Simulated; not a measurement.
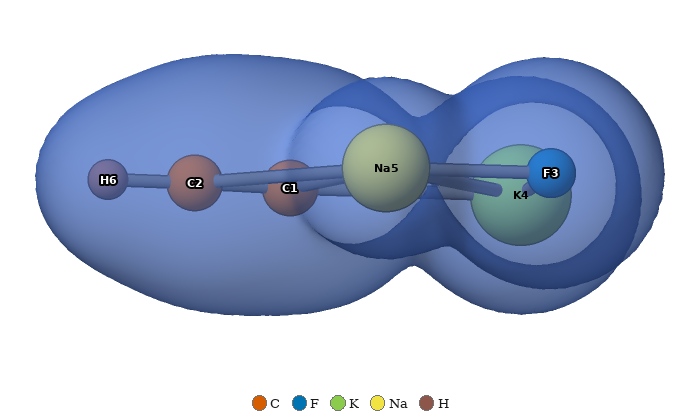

The picture shows: C2HFKNa. Isosurface of the electron density at 0.05 e/Å³ (blue), seen from one side.

Geometry: B3LYP-D3(BJ)/def2-SVP.

Theory: isolated molecule in a Gaussian basis; Kohn-Sham density functional theory, functional PBE0.

```yaml
atoms:
  - { symbol: C, position_ang: [1.0806, -0.7156, 1.7784] }
  - { symbol: C, position_ang: [2.1923, -0.3920, 2.2276] }
  - { symbol: F, position_ang: [-1.1833, 1.3066, 0.1633] }
  - { symbol: K, position_ang: [-1.4675, -0.9794, 0.6259] }
  - { symbol: Na, position_ang: [0.6432, 1.5076, 0.9858] }
  - { symbol: H, position_ang: [3.1687, -0.2256, 2.6528] }
```

> Which contacts does the surface bridge?

At this value the surface is in one piece. It bridges the sampled C–C (1.24 Å), Na–F (2.01 Å), K–F (2.35 Å) and C–Na (2.40 Å) contacts, where the density stays above the isovalue. On the grid the lowest density along these lines, outside the cores, is 2.7 e/Å³ (C–C, 1.24 Å), 0.29 e/Å³ (Na–F, 2.01 Å), 0.24 e/Å³ (K–F, 2.35 Å) and 0.15 e/Å³ (C–Na, 2.40 Å).

The run behind this (6 atoms in its input) needed 7.8 s (wall time) on 2 threads of Arm Neoverse V1. Command: `dft run input.yaml --threads 2 --pin off --max-ram 4350MiB --events-out events.jsonl --progress --plain --runs-dir runs`. The host was shared with other jobs. The program was a development build.
